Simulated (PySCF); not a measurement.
# C5H7FSi: NMR shielding calculation

System: C5H7FSi, SMILES F[SiH2]C1C=CC=C1.
Method: GIAO CAM-B3LYP/pcSseg-1 NMR shielding, non-relativistic, IEF-PCM chloroform (PySCF 2.14.0).

The geometry comes from this level: PBE0-D3(BJ)/def2-SVP. Figures and captions count atoms from 1; the log counts them from 0 in places.

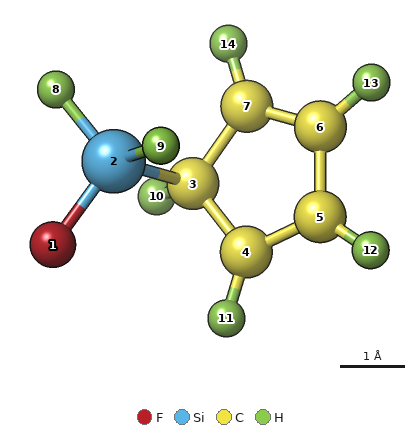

*The structure (ball-and-stick view, seen at a tilt; atoms are numbered from 1 in the order of the input).*

Bond lengths as drawn: C–C 1.36 to 1.48 Å, C–H 1.09 to 1.10 Å, C–Si 1.90 Å, F–Si 1.63 Å and H–Si 1.48 to 1.49 Å.

Input:
```
{"job": {"kind": "nmr", "xc": "CAM-B3LYP", "basis": "pcSseg-1", "solvent": "chloroform", "pop": false}, "charge": 0, "multiplicity": 1}
F      2.718335    -1.063286    -0.410760
Si     1.756089     0.192644    -0.018404
C      0.153756    -0.483543     0.745297
C     -0.480543    -1.182671    -0.392135
C     -1.448963    -0.373124    -0.910181
C     -1.538852     0.826716    -0.113459
C     -0.629301     0.761894     0.902702
H      2.516494     1.004686     0.974411
H      1.425621     0.951835    -1.249044
H      0.421535    -1.062814     1.642065
H     -0.160695    -2.153209    -0.772152
H     -2.048571    -0.582146    -1.797156
H     -2.223964     1.654275    -0.303467
H     -0.461620     1.508269     1.680116
```

The first line tells a small driver script what to run in PySCF; the rest is the geometry in Å.

Hardware: 1 CPU thread, shared host.

Launched with:
```bash
OMP_NUM_THREADS=1 python <driver script> task.json out
```

The program's output:
```
coarse grid: 12480 points
cycle   1  E = -583.8154119236  dE =  1.074e+00  |g| = 6.046e-01  |ddm| = 3.409e+00
cycle   2  E = -583.8015287865  dE =  1.388e-02  |g| = 7.550e-01  |ddm| = 9.990e-01
cycle   3  E = -583.8850998137  dE = -8.357e-02  |g| = 5.266e-02  |ddm| = 4.968e-01
cycle   4  E = -583.8855768451  dE = -4.770e-04  |g| = 2.926e-02  |ddm| = 7.514e-02
cycle   5  E = -583.8857791457  dE = -2.023e-04  |g| = 3.980e-03  |ddm| = 3.132e-02
cycle   6  E = -583.8857841211  dE = -4.975e-06  |g| = 1.311e-03  |ddm| = 5.551e-03
final grid: 117176 points
cycle   7  E = -583.9424658459  dE = -2.122e-05  |g| = 3.515e-03  |ddm| = 1.726e-02
cycle   8  E = -583.9424662067  dE = -3.607e-07  |g| = 3.471e-03  |ddm| = 6.402e-03
cycle   9  E = -583.9424690492  dE = -2.843e-06  |g| = 3.852e-04  |ddm| = 2.807e-03
cycle  10  E = -583.9424690756  dE = -2.639e-08  |g| = 1.734e-04  |ddm| = 3.891e-04
cycle  11  E = -583.9424690831  dE = -7.449e-09  |g| = 3.931e-05  |ddm| = 2.021e-04
cycle  12  E = -583.9424690836  dE = -5.700e-10  |g| = 9.110e-06  |ddm| = 5.715e-05
```

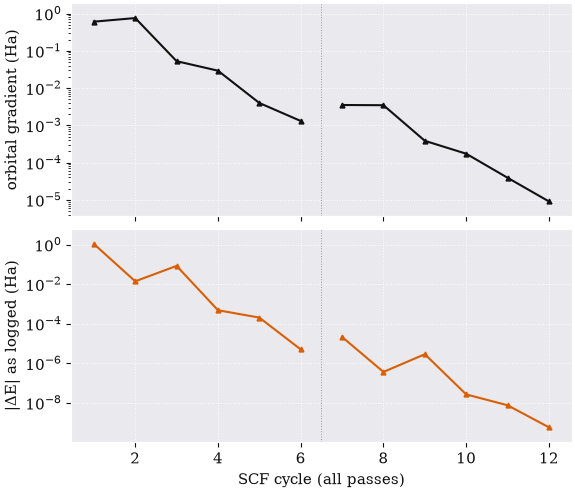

*Convergence of the self-consistent field: orbital gradient and size of the energy change against the SCF cycle. The dotted line marks the change from a coarse to the final integration grid.*

The first 6 cycles use a coarse grid, the final grid takes over at cycle 7, and the field converges after 12 cycles in all.

```
converged SCF energy = -583.9424690836

GIAO shielding tensors (ppm)
atom      isotropic    diamagn.    paramagn.     s11        s22        s33       span
  0 F      360.972     469.632    -108.660    325.437    348.284    409.196     83.759
  1 Si     336.499     876.513    -540.014    288.718    311.279    409.499    120.781
  2 C      126.685     255.273    -128.587     99.250    133.704    147.101     47.850
  3 C       37.412     255.510    -218.098    -75.679     29.630    158.285    233.964
  4 C       40.448     253.194    -212.746    -63.514     34.943    149.914    213.428
  5 C       35.317     253.212    -217.895    -71.715     27.899    149.769    221.484
  6 C       46.929     256.029    -209.100    -57.862     38.883    159.766    217.628
  7 H       26.172      28.440      -2.269     21.610     24.953     31.952     10.341
  8 H       28.754      29.045      -0.291     24.308     28.533     33.421      9.113
  9 H       27.185      30.009      -2.824     23.206     25.427     32.923      9.717
 10 H       24.030      31.446      -7.416     22.184     23.844     26.062      3.878
 11 H       24.298      30.404      -6.106     22.394     23.532     26.968      4.575
 12 H       24.150      30.395      -6.244     22.468     23.100     26.883      4.416
 13 H       24.707      31.661      -6.954     22.740     25.410     25.970      3.230
```

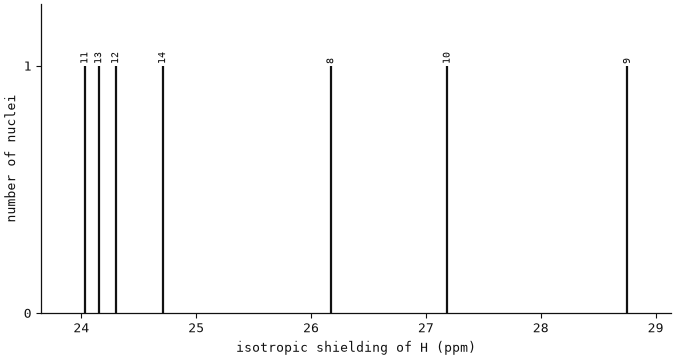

*Isotropic shieldings of the hydrogen nuclei in this fixed geometry, labelled by atom number; shielding grows to the right, so chemical shift grows to the left.*

The least shielded is H11 (24.0 ppm), the most shielded H9 (28.8 ppm).

Key numbers:

| quantity | value |
| --- | --- |
| outcome | converged |
| total energy | −583.942469 hartree |
| HOMO | −7.93 eV |
| LUMO | 0.48 eV |
| dipole moment | 1.57 D |
| isotropic shielding, F | 361.0 ppm |
| isotropic shielding, Si | 336.5 ppm |
| isotropic shielding, C | 35.3 to 126.7 ppm |
| isotropic shielding, H | 24.0 to 28.8 ppm |
| wall time | 21 s |
| peak memory | 0.9 GiB |

Hardware: one thread of Arm Neoverse V1. The machine was shared with other jobs.
